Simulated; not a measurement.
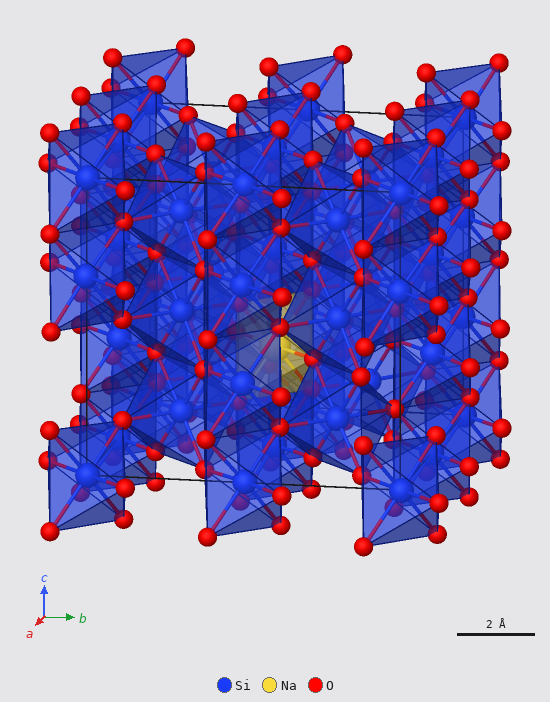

The starting structure (polyhedral view of the cell of the calculation, seen slightly off an axis; polyhedra are completed across the faces of the cell).

# Geometry relaxation of NaSi23O48 (part 1 of 3)

The run: geometry relaxation of NaSi23O48 (defect cell, 72 atoms in the cell). Method and program: DFT, PBEsol, PAW, plane waves.

### Output
```
Pseudopotentials: kind: paw
Functional definition: PBEsol
  exchange = pbesol_x
  correlation = pbesol_c
Crystal: 72 atoms, lattice volume = 565.470 Å³
Basis set: ecut = 420 eV, 10999 PW (Γ), exchange–correlation on 120×120×108 points (8 copies of the dense FFT grid, shifted against one another)
Bands: 268, of which v1, the nominal top of the filled ones, is band 195 counted from 1 (194 counted from 0)
Symmetry: 1 space group operations
k-points: 1
Non-local potential: Si, projectors of the file, l = 0: 2, l = 1: 2, l = 2: 2
Non-local potential: Na, projectors of the file, l = 0: 3, l = 1: 2, l = 2: 1
Non-local potential: O, projectors of the file, l = 0: 2, l = 1: 2, l = 2: 1
PAW form: soft (Blöchl's): semilocal exchange-correlation on the pseudo side does not see the compensation charge
PAW frozen core: Si, regenerated for the run's functional, and the local potential with it (the file was generated under x = pbe(κ = 0.804, μ = 0.2195149727645171), c = pbe(β = 0.06672455060314922))
PAW frozen core: Na, regenerated for the run's functional, and the local potential with it (the file was generated under x = pbe(κ = 0.804, μ = 0.2195149727645171), c = pbe(β = 0.06672455060314922))
PAW frozen core: O, regenerated for the run's functional, and the local potential with it (the file was generated under x = pbe(κ = 0.804, μ = 0.2195149727645171), c = pbe(β = 0.06672455060314922))
PAW one-centre angular grid: Si, 110 points (default); XC on 64 Gauss nodes
PAW one-centre angular grid: Na, 110 points (default); XC on 64 Gauss nodes
PAW one-centre angular grid: O, 110 points (default); XC on 64 Gauss nodes
Initial density: superposition of atomic densities (chi_scale 0.1, normalization cell, long waves kept (reshape's long-wave potential 0.21 eV rms))
Starting moments: Σ|m| = 1.001 μB on 7 of 72 sites
Initial wavefunctions: pseudopotential atomic-orbital guess
Functional: x = pbesol(κ = 0.804, μ = 0.12345679012345678), c = pbesol(β = 0.046)
SCF iter   1: F=—  HF=-42782.394327 eV  |F-HF|=—  |Δ(HF+E_count)|=         —  Δρ=6.89e-2 (↑6.41e-2 ↓6.89e-2)  dr2=1.12e2  dr2_m=1.26e-1  M=0.089 μB ∫|m|=0.203 μB  β_m=0.30  ethr=3.10e-3  ⟨swp⟩=6.0  Hψ=2390  notcnv=0  defer=74
preconditioner: auto → Kerker (q_TF=auto, 2.563 Å⁻¹)  [metal: Δε(μ)=0.004 eV  Ē_g=19.541 eV  σ=0.010 eV  W_gap=0.09  n_scr=162 (ndim 8)  ℏωp=30.7 eV  f_vac=0.000  D(μ)=49.61/eV (n_scr^D=610)]
spin=Collinear: Kerker preconditioning applied to the charge; magnetization (m = ρ↑ − ρ↓) channel mixes plain (no charge-response kernel on spin).
SCF iter   2: F=—  HF=-42764.051603 eV  |F-HF|=—  |Δ(HF+E_count)|=    1.83e1  Δρ=4.07e-2 (↑3.84e-2 ↓4.07e-2)  dr2=4.95e1  dr2_m=5.90e-2  M=0.362 μB ∫|m|=0.430 μB  β_m=0.30  ethr=3.10e-3  ⟨swp⟩=2.0  Hψ=1024  notcnv=0  defer=130
SCF iter   3: F=—  HF=-42754.393183 eV  |F-HF|=—  |Δ(HF+E_count)|=    9.66e0  Δρ=2.14e-2 (↑1.98e-2 ↓2.14e-2)  dr2=8.73e0  dr2_m=5.01e-2  M=0.887 μB ∫|m|=0.919 μB  β_m=0.30  ethr=3.10e-3  ⟨swp⟩=4.0  Hψ=832  notcnv=0  defer=130
SCF iter   4: F=—  HF=-42752.889631 eV  |F-HF|=—  |Δ(HF+E_count)|=    1.50e0  Δρ=1.16e-2 (↑8.63e-3 ↓1.16e-2)  dr2=6.38e0  dr2_m=4.81e-2  M=0.907 μB ∫|m|=0.951 μB  β_m=0.30  ethr=2.24e-3  ⟨swp⟩=3.0  Hψ=934  notcnv=0  defer=128
SCF iter   5: F=—  HF=-42752.296932 eV  |F-HF|=—  |Δ(HF+E_count)|=   5.93e-1  Δρ=6.95e-3 (↑6.95e-3 ↓6.83e-3)  dr2=3.09e0  dr2_m=2.13e-2  M=0.998 μB ∫|m|=1.032 μB  β_m=0.30  ethr=1.64e-3  ⟨swp⟩=2.0  Hψ=426  notcnv=0  defer=128
SCF iter   6: F=—  HF=-42752.078865 eV  |F-HF|=—  |Δ(HF+E_count)|=   2.18e-1  Δρ=6.77e-3 (↑5.52e-3 ↓6.77e-3)  dr2=1.30e0  dr2_m=4.12e-2  M=1.000 μB ∫|m|=1.065 μB  β_m=0.30  ethr=7.94e-4  ⟨swp⟩=1.5  Hψ=409  notcnv=0  defer=128
SCF iter   7: F=—  HF=-42751.970589 eV  |F-HF|=—  |Δ(HF+E_count)|=   1.08e-1  Δρ=4.66e-3 (↑3.70e-3 ↓4.66e-3)  dr2=3.82e-1  dr2_m=2.54e-2  M=1.000 μB ∫|m|=1.074 μB  β_m=0.30  ethr=3.35e-4  ⟨swp⟩=2.0  Hψ=636  notcnv=0  defer=128
SCF iter   8: F=—  HF=-42751.926168 eV  |F-HF|=—  |Δ(HF+E_count)|=   4.44e-2  Δρ=3.21e-3 (↑2.86e-3 ↓3.21e-3)  dr2=1.60e-1  dr2_m=1.75e-2  M=1.000 μB ∫|m|=1.087 μB  β_m=0.30  ethr=9.82e-5  ⟨swp⟩=3.0  Hψ=824  notcnv=0  defer=128
SCF iter   9: F=—  HF=-42751.917113 eV  |F-HF|=—  |Δ(HF+E_count)|=   9.05e-3  Δρ=2.17e-3 (↑2.09e-3 ↓2.17e-3)  dr2=6.07e-2  dr2_m=1.14e-2  M=1.000 μB ∫|m|=1.097 μB  β_m=0.30  ethr=4.13e-5  ⟨swp⟩=2.0  Hψ=428  notcnv=0  defer=128
SCF iter  10: F=—  HF=-42751.916223 eV  |F-HF|=—  |Δ(HF+E_count)|=   8.90e-4  Δρ=2.24e-3 (↑1.44e-3 ↓2.24e-3)  dr2=2.82e-2  dr2_m=1.29e-2  M=1.000 μB ∫|m|=1.120 μB  β_m=0.30  ethr=1.56e-5  ⟨swp⟩=3.0  Hψ=580  notcnv=0  defer=128
SCF iter  11: F=—  HF=-42751.917767 eV  |F-HF|=—  |Δ(HF+E_count)|=   1.54e-3  Δρ=1.69e-3 (↑1.27e-3 ↓1.69e-3)  dr2=1.44e-2  dr2_m=9.08e-3  M=1.000 μB ∫|m|=1.139 μB  β_m=0.30  ethr=7.26e-6  ⟨swp⟩=2.0  Hψ=564  notcnv=0  defer=128
SCF iter  12: F=—  HF=-42751.919269 eV  |F-HF|=—  |Δ(HF+E_count)|=   1.50e-3  Δρ=1.12e-3 (↑1.10e-3 ↓1.12e-3)  dr2=6.95e-3  dr2_m=5.65e-3  M=1.000 μB ∫|m|=1.150 μB  β_m=0.30  ethr=3.71e-6  ⟨swp⟩=2.0  Hψ=702  notcnv=0  defer=128
Mixer restart at iter 12: flushing history
spin-set hold released at iteration 12 (site moments contracting): the magnetisation degrees of freedom join the quasi-Newton model from the next iteration; the mixer history was flushed
SCF iter  13: F=—  HF=-42751.920499 eV  |F-HF|=—  |Δ(HF+E_count)|=   1.23e-3  Δρ=1.18e-3 (↑8.34e-4 ↓1.18e-3)  dr2=5.83e-3  dr2_m=4.80e-3  M=1.000 μB ∫|m|=1.165 μB  β_m=0.65  ethr=1.79e-6  ⟨swp⟩=1.5  Hψ=409  notcnv=0  defer=128
preconditioner: auto → Resta (q_TF=auto, 2.563 Å⁻¹)  ε∞=3.7  [insulator: Δε(μ)=0.061 eV  Ē_g=18.528 eV  σ=0.010 eV  W_gap=0.91  n_scr=162 (ndim 8)  ℏωp=30.7 eV  f_vac=0.000  D(μ)=8.75/eV (n_scr^D=32)  ε∞_Penn≈3.7]
spin=Collinear: Resta preconditioning applied to the charge; magnetization (m = ρ↑ − ρ↓) channel mixes plain (no charge-response kernel on spin).
SCF iter  14: F=—  HF=-42751.921893 eV  |F-HF|=—  |Δ(HF+E_count)|=   1.39e-3  Δρ=8.87e-4 (↑6.31e-4 ↓8.87e-4)  dr2=5.05e-3  dr2_m=2.14e-3  M=1.000 μB ∫|m|=1.187 μB  β_m=0.73  ethr=1.50e-6  ⟨swp⟩=3.0  Hψ=735  notcnv=0  defer=128
SCF iter  15: F=—  HF=-42751.926953 eV  |F-HF|=—  |Δ(HF+E_count)|=   5.06e-3  Δρ=1.79e-3 (↑1.13e-3 ↓1.79e-3)  dr2=6.12e-2  dr2_m=1.36e-3  M=1.000 μB ∫|m|=1.217 μB  β_m=0.40  ethr=1.30e-6  ⟨swp⟩=3.0  Hψ=788  notcnv=0  defer=128  recentre
SCF iter  16: F=—  HF=-42751.923207 eV  |F-HF|=—  |Δ(HF+E_count)|=   3.75e-3  Δρ=4.83e-4 (↑2.37e-4 ↓4.83e-4)  dr2=2.13e-3  dr2_m=4.19e-4  M=1.000 μB ∫|m|=1.221 μB  β_m=0.45  ethr=1.30e-6  ⟨swp⟩=3.0  Hψ=757  notcnv=0  defer=128
SCF iter  17: F=—  HF=-42751.923269 eV  |F-HF|=—  |Δ(HF+E_count)|=   6.23e-5  Δρ=2.32e-4 (↑1.63e-4 ↓2.32e-4)  dr2=3.04e-4  dr2_m=1.49e-4  M=1.000 μB ∫|m|=1.230 μB  β_m=0.57  ethr=5.48e-7  ⟨swp⟩=2.0  Hψ=568  notcnv=0  defer=128
SCF iter  18: F=—  HF=-42751.923352 eV  |F-HF|=—  |Δ(HF+E_count)|=   8.22e-5  Δρ=3.20e-4 (↑1.16e-4 ↓3.20e-4)  dr2=9.48e-4  dr2_m=1.25e-4  M=1.000 μB ∫|m|=1.231 μB  β_m=0.51  ethr=7.81e-8  ⟨swp⟩=2.0  Hψ=808  notcnv=0  defer=128  recentre
SCF iter  19: F=—  HF=-42751.923343 eV  |F-HF|=—  |Δ(HF+E_count)|=   8.21e-6  Δρ=1.88e-4 (↑1.27e-4 ↓1.88e-4)  dr2=3.70e-4  dr2_m=6.19e-5  M=1.000 μB ∫|m|=1.232 μB  β_m=0.45  ethr=7.81e-8  ⟨swp⟩=2.0  Hψ=808  notcnv=0  defer=128
SCF iter  20: F=—  HF=-42751.923353 eV  |F-HF|=—  |Δ(HF+E_count)|=   9.30e-6  Δρ=8.88e-5 (↑5.51e-5 ↓8.88e-5)  dr2=5.34e-5  dr2_m=1.80e-5  M=1.000 μB ∫|m|=1.235 μB  β_m=0.47  ethr=7.81e-8  ⟨swp⟩=2.0  Hψ=703  notcnv=0  defer=128
Mixer restart at iter 45: flushing history
iteration 45: the SCF's residuals had fallen too slowly under its mixing. It goes on by minimising its free energy, and can end on another state than longer mixing would; under `scf.algorithm: density_mixing` no SCF does so, but by `scf.convergence.dm_fallback`
at 8 of the mixer's solves, the last at iteration 40, it left a direction of its history that read negative out of its fit and stepped the other way along it
relax step   1: F+E_penalty+E_count = -42751.92524021 eV  Δ(F+E_penalty+E_count) = +0.000e0 eV  max|allowed force component| = 5.875e0 eV/Å  Δτ_max = 0.0000 Å  (49 SCF iters, dr2 threshold 2.25e-5 eV, accepted)
Initial density: handed on by an earlier stage of this run
Starting moments: Σ|m| = 1.001 μB on 7 of 72 sites; this step starts from the density that it was given
Initial wavefunctions: those handed on with the density
preconditioner: auto → Resta (q_TF=auto, 2.563 Å⁻¹)  ε∞=3.7  [insulator: Δε(μ)=0.081 eV  Ē_g=18.569 eV  σ=0.010 eV  W_gap=0.97  n_scr=162 (ndim 8)  ℏωp=30.7 eV  f_vac=0.000  D(μ)=3.32/eV (n_scr^D=6)  ε∞_Penn≈3.7]
spin=Collinear: Resta preconditioning applied to the charge; magnetization (m = ρ↑ − ρ↓) channel mixes plain (no charge-response kernel on spin).
the starting moments were not kept: 1 of 7 ended reversed and 5 kept their direction, counting a site from 0.1 of the cell's largest site moment. The largest reversed, site 63 (counted from 0, in the order of the report's site_moments_mub), started with +0.143 μB and closes at -4.3e-2 μB in its sphere.
relax step   2: F+E_penalty+E_count = -42754.72254908 eV  Δ(F+E_penalty+E_count) = -2.797e0 eV  max|allowed force component| = 3.665e0 eV/Å  Δτ_max = 0.0855 Å  (20 SCF iters, dr2 threshold 1.00e-4 eV, accepted)
preconditioner: auto → Resta (q_TF=auto, 2.563 Å⁻¹)  ε∞=3.7  [insulator: Δε(μ)=0.072 eV  Ē_g=18.672 eV  σ=0.010 eV  W_gap=0.95  n_scr=162 (ndim 8)  ℏωp=30.7 eV  f_vac=0.000  D(μ)=6.69/eV (n_scr^D=26)  ε∞_Penn≈3.7]
spin=Collinear: Resta preconditioning applied to the charge; magnetization (m = ρ↑ − ρ↓) channel mixes plain (no charge-response kernel on spin).
relax step   3: F+E_penalty+E_count = -42756.99428822 eV  Δ(F+E_penalty+E_count) = -2.272e0 eV  max|allowed force component| = 4.891e-1 eV/Å  Δτ_max = 0.1734 Å  (17 SCF iters, dr2 threshold 1.00e-4 eV, accepted)
preconditioner: auto → Resta (q_TF=auto, 2.563 Å⁻¹)  ε∞=3.7  [insulator: Δε(μ)=0.090 eV  Ē_g=18.661 eV  σ=0.010 eV  W_gap=0.98  n_scr=162 (ndim 8)  ℏωp=30.7 eV  f_vac=0.000  D(μ)=2.15/eV (n_scr^D=6)  ε∞_Penn≈3.7]
spin=Collinear: Resta preconditioning applied to the charge; magnetization (m = ρ↑ − ρ↓) channel mixes plain (no charge-response kernel on spin).
relax step   4: F+E_penalty+E_count = -42757.02347040 eV  Δ(F+E_penalty+E_count) = -2.918e-2 eV  max|allowed force component| = 1.653e-1 eV/Å  Δτ_max = 0.0243 Å  (12 SCF iters, dr2 threshold 1.50e-5 eV, accepted)
preconditioner: auto → Resta (q_TF=auto, 2.563 Å⁻¹)  ε∞=3.7  [insulator: Δε(μ)=0.080 eV  Ē_g=18.657 eV  σ=0.010 eV  W_gap=0.96  n_scr=162 (ndim 8)  ℏωp=30.7 eV  f_vac=0.000  D(μ)=3.64/eV (n_scr^D=10)  ε∞_Penn≈3.7]
spin=Collinear: Resta preconditioning applied to the charge; magnetization (m = ρ↑ − ρ↓) channel mixes plain (no charge-response kernel on spin).
relax step   5: F+E_penalty+E_count = -42757.02465693 eV  Δ(F+E_penalty+E_count) = -1.187e-3 eV  max|allowed force component| = 7.624e-2 eV/Å  Δτ_max = 0.0173 Å  (13 SCF iters, dr2 threshold 1.71e-6 eV, accepted)
preconditioner: auto → Resta (q_TF=auto, 2.563 Å⁻¹)  ε∞=3.7  [insulator: Δε(μ)=0.091 eV  Ē_g=18.658 eV  σ=0.010 eV  W_gap=0.98  n_scr=162 (ndim 8)  ℏωp=30.7 eV  f_vac=0.000  D(μ)=2.16/eV (n_scr^D=6)  ε∞_Penn≈3.7]
spin=Collinear: Resta preconditioning applied to the charge; magnetization (m = ρ↑ − ρ↓) channel mixes plain (no charge-response kernel on spin).
  greatest PAW one-centre occupation: 1.003 electrons in one spin orbital (limit 2), on the Na atom at site 23 (counted from 0), in its partial waves of l = 1
relax step   6: F+E_penalty+E_count = -42757.02695430 eV  Δ(F+E_penalty+E_count) = -2.297e-3 eV  max|allowed force component| = 3.571e-2 eV/Å  Δτ_max = 0.0110 Å  (16 SCF iters, accepted)
```

A run of the PBEsol relaxation behind this (72 atoms in its input) needed 10 s of wall time on one NVIDIA GB200 GPU, with 8 threads of Arm Neoverse V2. The command was `dft run in.yaml --threads 8 --pin off --max-ram 118750MiB --runs-dir r --events-out ev --progress --plain --backend cuda --devices 0, --max-vram 170GiB`. The host was shared, so the time is rough. The program was a development build.
